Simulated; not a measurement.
**CHGaLiN: density, localisation and related maps**

```xyz
5

C    -0.9619    0.4238   -0.3284
Ga   -0.8891   -0.1254    1.9434
Li   -0.1875   -1.6158   -0.6659
N    -0.7702    0.0759   -1.4242
H    -0.2706   -1.6634    1.0867
```

Geometry: B3LYP-D4/def2-TZVP.

Level of theory: isolated molecule in a Gaussian basis; Kohn-Sham density functional theory, functional PBE0.

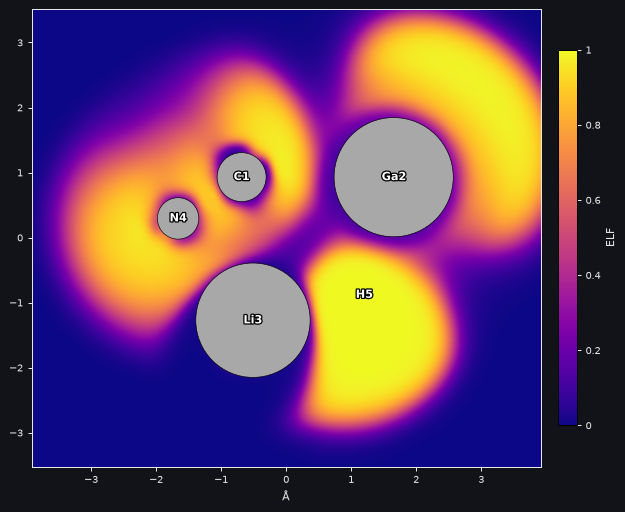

Figure 1. Electron localisation function on the molecular plane. Grey discs cover the atomic cores.

### Interpret the plot.

Atoms in the plane: C, Ga, Li, N and H. C–N (1.17 Å): the ELF peaks at about 0.90 between the atoms: a short, multiple covalent bond. Li–N (1.94 Å): the ELF peaks at about 0.80 in the valence shell of N, 0.7 Å from its nucleus, and falls to about 0.05 next to Li (a closed-shell, largely ionic contact). C–Li (2.21 Å): the ELF peaks at about 0.70 in the valence shell of C, 0.7 Å from its nucleus, and is about 0.55 at the midpoint. C–Ga (2.34 Å): the ELF peaks at about 0.95 in the valence shell of C, 0.7 Å from its nucleus, and is about 0.40 at the midpoint. Li–H (1.76 Å): the ELF climbs to about 1 towards the hydrogen.

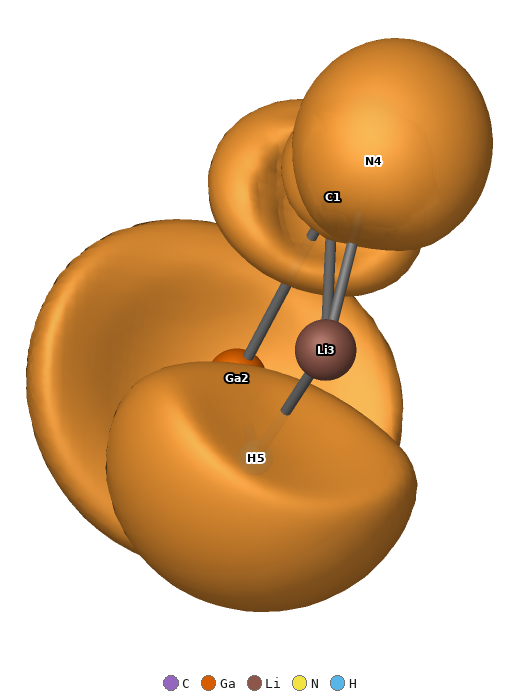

Figure 2. Isosurface of the ELF at 0.75 (orange), seen at an oblique angle. Core shells and regions of very low density are left out.

### Describe the localisation domains.

At this value the surface marks out one region around a hydrogen nucleus, one region on N in which the atom's valence shell and bonds are merged, one lobe on Ga, pointing away from the bonds (lone pairs) and one region wrapped around C (its valence shell).

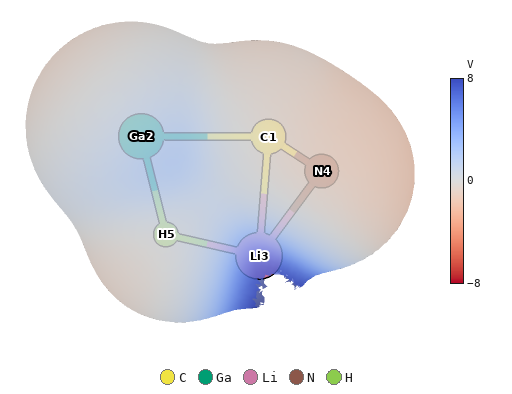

Figure 3. The molecular electrostatic potential painted on the density surface at 0.002 e/bohr³, seen at a tilt; red is negative and blue positive.

### Which sites attract a positive test charge, and which a negative one?

A positive charge is drawn to the negative regions and a negative charge to the positive ones. The most negative region (about −1.4 V) lies over N4, the most positive (about +7.6 V) over Li3. N4 is a likely acceptor of a hydrogen bond.

### What dipole moment does the calculation give?

Its dipole moment is 3.56 D.

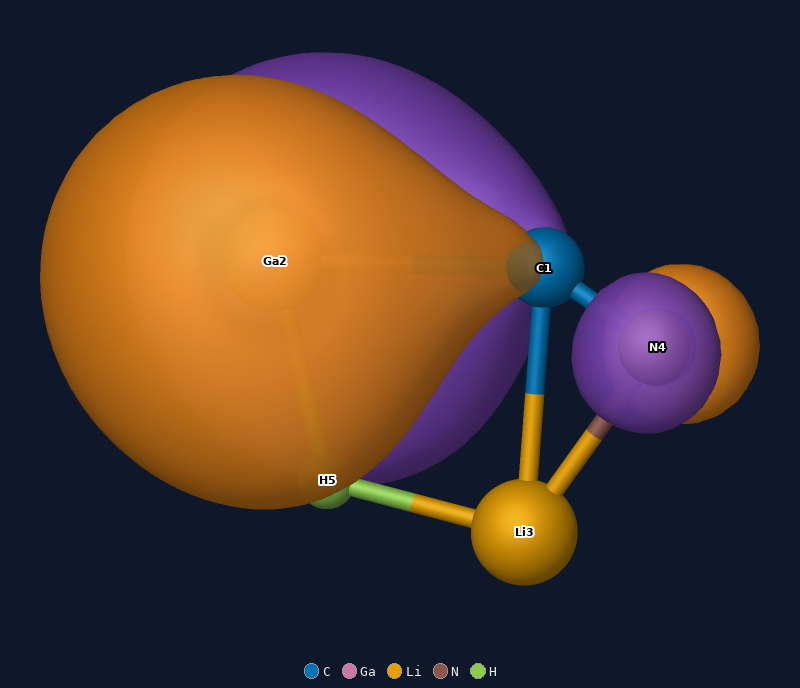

Figure 4. One frontier orbital at ±0.08 Å⁻³ᐟ² (orange and purple are the two phases), seen at a tilt.

### Which orbital is it: HOMO or LUMO?

The LUMO, at −1.68 eV. It lies mainly on Ga2 (about 75 %) and C1 (about 5 %); it changes sign across the molecular plane (π type); π-bonding across C1–Li3.

Timing: the run behind this (5 atoms in its input) took 3.9 s of wall time on 2 threads of Arm Neoverse V1. Launch command: `dft run input.yaml --threads 2 --pin off --max-ram 4350MiB --events-out events.jsonl --progress --plain --runs-dir runs`. The host was shared with other jobs. The program was a development build.
